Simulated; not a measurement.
# Electron bands of 1T-CaBr₂ bilayer in an electric field

1T-CaBr₂ bilayer; a = 4.234 Å in the plane. An r²SCAN calculation by the program (a plane-wave cutoff of 500 eV and 12 × 12 × 1 k-points). The field stands at right angles to the layer. Each panel has its zero at its own valence-band top.

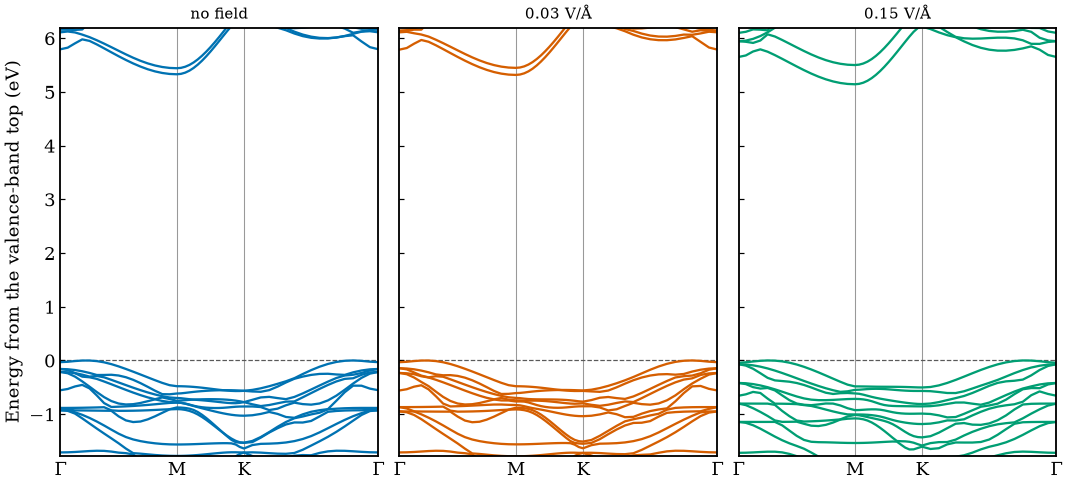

| field | gap on the path (eV) | smallest vertical gap (eV) | valence top | conduction bottom |
| --- | --- | --- | --- | --- |
| no field | 5.33 | 5.73 | between Γ and K (about 19 % of the way from Γ) | M |
| 0.03 V/Å | 5.32 | 5.72 | between Γ and K (about 19 % of the way from Γ) | M |
| 0.15 V/Å | 5.14 | 5.51 | between Γ and K (about 25 % of the way from Γ) | M |

The gap on this path is largest with no field, 5.33 eV, and smallest with 0.15 V/Å, 5.14 eV. The run leaves out spin–orbit coupling, which splits some of these bands by up to a few tenths of an eV.

Wall times of the underlying runs (r2SCAN-D4, CaBr2, 6 atoms, k-mesh 12×12×1, cutoff 500 eV), all on 4 threads of Arm Neoverse V1, shared host:

| run | wall time |
| --- | --- |
| SCF, bands and DOS | 41 s |
| SCF and bands | 35 s |
| SCF and bands (altered settings) | 39 s |
